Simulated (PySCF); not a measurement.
**Run report: C₂HO, single-point calculation**

The run: single-point calculation of C₂HO, multiplicity 2, SMILES C#C[O]. Method and program: CAM-B3LYP/cc-pVTZ, UKS (PySCF 2.14.0).

A bond length was changed on purpose from its optimised value.

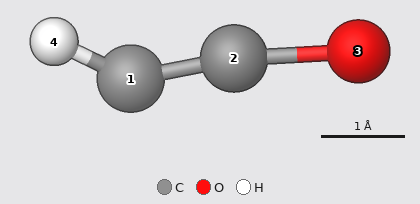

**Figure 1.** The input geometry (ball-and-stick view, seen at a tilt; atoms are numbered from 1 in the order of the input). Bond lengths as drawn: C–C 1.29 Å, C–H 1.07 Å and C–O 1.52 Å.

Input file (run.py):
```python
from pyscf import gto, dft

molecule = gto.M(
    atom=[
    ('C', (-0.780455, 0.430375, -0.590124)),
    ('C', (0.124345, -0.183625, 0.090076)),
    ('O', (1.068800, -1.106500, 0.836800)),
    ('H', (-1.011055, 1.438475, -0.873924)),
],
    spin=1,
    max_memory=1860,
    charge=0,
    basis='cc-pvtz',
    verbose=3,
)

mf = dft.UKS(molecule, xc='cam-b3lyp')
mf.conv_tol = 1e-10
mf.grids.level = 5
mf.kernel()
if not mf.converged:
    mf = mf.newton().run(mf.mo_coeff, mf.mo_occ)

energy = mf.e_tot
print('Final energy', energy)
```

Machine: 1 thread of Arm Neoverse V1, 24 GiB of memory available, shared host.

Command:
```bash
OMP_NUM_THREADS=1 python run.py
```

Output:
```
WARN: HOMO -0.281408028770871 >= LUMO -0.281408028770874

converged SCF energy = -151.818707803387  <S^2> = 0.78988953  2S+1 = 2.0394995
Final energy -151.81870780338744
```

Summary:

| quantity | value |
| --- | --- |
| outcome | converged |
| total energy | −151.818708 hartree |
| basis functions | 104 |
| ⟨S²⟩ | 0.790 |
| dipole moment | 2.27 D |
| wall time | 45 s |
| peak memory | 0.52 GiB |
